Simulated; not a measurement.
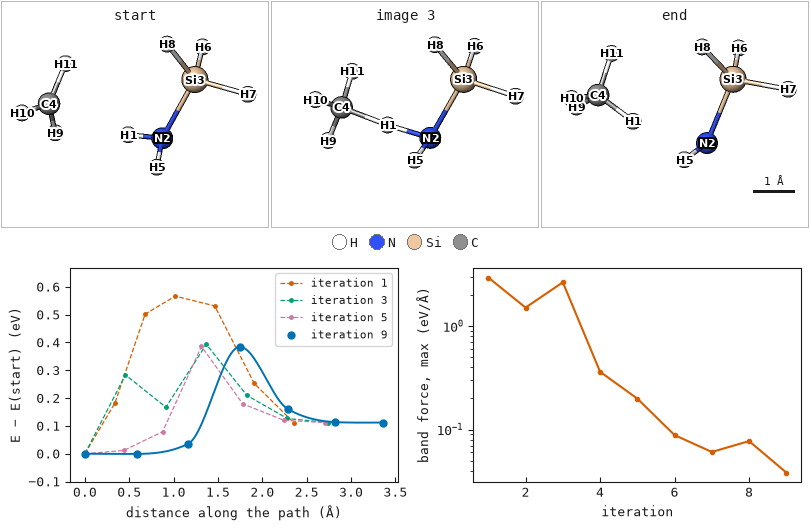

NEB run on CH$_{8}$NSi (multiplicity 2), made up of SiNH₅ and CH₃. Images are numbered from 0 (start) to 6 (end). The plot follows the band through its iterations. Style: ball-and-stick. Shown from a free direction.

Computed with UKS PBE-D4/def2-mTZVP. Run with 5 movable images; climbing image; force threshold 0.05 eV/Å; iteration limit 60; starting path through a guess of the saddle point.

### Judge this run.

The result is final at these settings. The band converged in 9 iterations. The largest component of the band force went from 2.9 to 0.038 eV/Å. The climbing image converged on the top of the path. Its vibrational analysis gives one imaginary mode (1373i cm⁻¹), as a transition state must have. The first iteration put the highest image at 0.57 eV. The energy climbs by 0.38 eV to image 3 and then falls by 0.27 eV, so the end point sits at +0.11 eV.

Limits of the set-up: the start holds two separate molecules, 2.4 Å apart at their closest, whose relative position is a soft coordinate.

Wall times: PBE-D4/def2-mTZVP vibrational analysis, 75 s; PBE-D4/def2-mTZVP path search (11 atoms), 1.7 min. They ran on 2 threads of Arm Neoverse V1. Each time covers all that its run computed. The hosts were shared, so the times are rough. The program was a development build.
